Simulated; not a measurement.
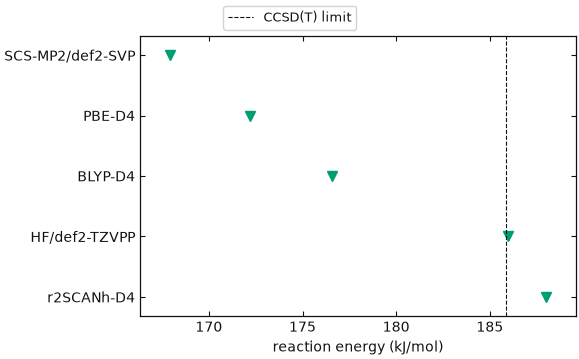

Electronic reaction energy of AlN₂H₄Br ([NH2][Al]([NH2])[Br]) + CH₄ClISi (C[SiH](Cl)I) → AlNH₃Br ([NH2][AlH][Br]) + CH₅ClINSi (NC[SiH](Cl)I) (SMILES in brackets) at several levels (functionals in def2-TZVPP unless a basis is named), isolated molecules at PBE0-D4 triple-zeta geometries, minima by their frequencies, no zero-point or thermal terms. The line is frozen-core CCSD(T) at the basis limit (MP2 extrapolated from triple and quadruple zeta, plus CCSD(T) less MP2 in a smaller set). The distance of SCS-MP2/def2-SVP to the limit includes basis error. Core potentials past Kr.

**What do zero-point energy and temperature add?**

Zero-point change −1.7 kJ/mol; at 298.15 K and 1 bar the CCSD(T) limit plus thermal terms gives an enthalpy of reaction of 182.7 and a free energy of 183.0 kJ/mol (harmonic PBE0-D4 modes, ideal gas).

**Give the values.**

```csv
level,kJ/mol,less CCSD(T) limit
SCS-MP2/def2-SVP,167.9,−18.0
PBE-D4,172.2,−13.7
BLYP-D4,176.6,−9.3
HF/def2-TZVPP,185.9,0.1
r2SCANh-D4,188.0,2.1
CCSD(T) limit,185.9,0.0
```

Caveats: no scalar relativity up to krypton; outer-core shells are correlated without core-valence functions, which makes the correlated values less sure; spin-orbit coupling is left out, and with I it can shift these values; one conformer of each flexible molecule.
